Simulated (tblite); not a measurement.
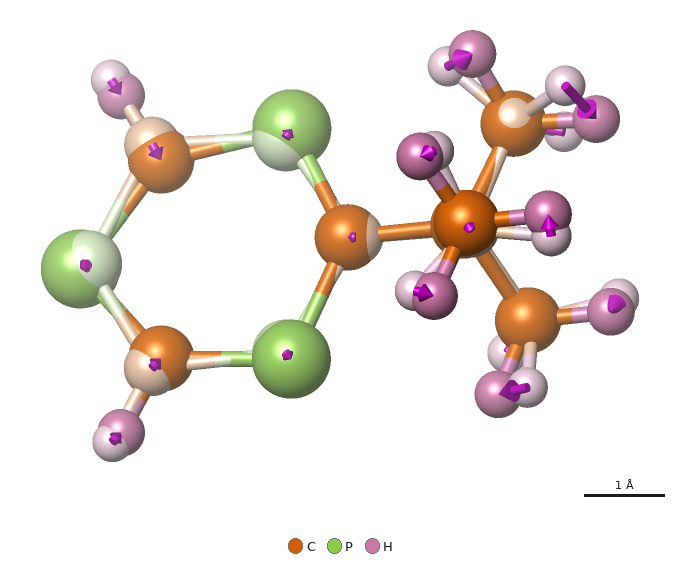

This is a relaxation of C7H11P3. The starting structure is drawn faded, the final one solid; purple arrows show the displacements, at their true length. The two geometries are superimposed by the best rigid fit.

Style: ball-and-stick. Shown at a tilt.

Level of theory: GFN2-xTB geometry optimisation, gas phase in tblite 0.8.0. 

Q: Which element moves most?

A: Hydrogen: up to 0.80 Å, against 0.23 Å for carbon.

Q: Describe the change and its energy.

A: After 68 geometry steps the energy has fallen by 47.8 kcal/mol. The largest move after the best rigid fit is that of an H atom, 0.80 Å. Largest moves by element: H 0.80 Å, C 0.23 Å, P 0.16 Å. Near-neighbour distances that change, for instance: C–C 1.487 → 1.533 Å, C–H 1.129 → 1.088 Å, C–P 1.747 → 1.726 Å, C–C 1.509 → 1.529 Å. Among the angles between lasting bonds that change: P–C–P 115.2° → 135.5°, C–P–C 123.1° → 104.0°, C–P–C 124.8° → 107.5°. Among other motions, torsion angles change about C–C by about 40°, C–C by about 25°. Cost: 0.78 s on 1 thread of Arm Neoverse V1, on a shared host.
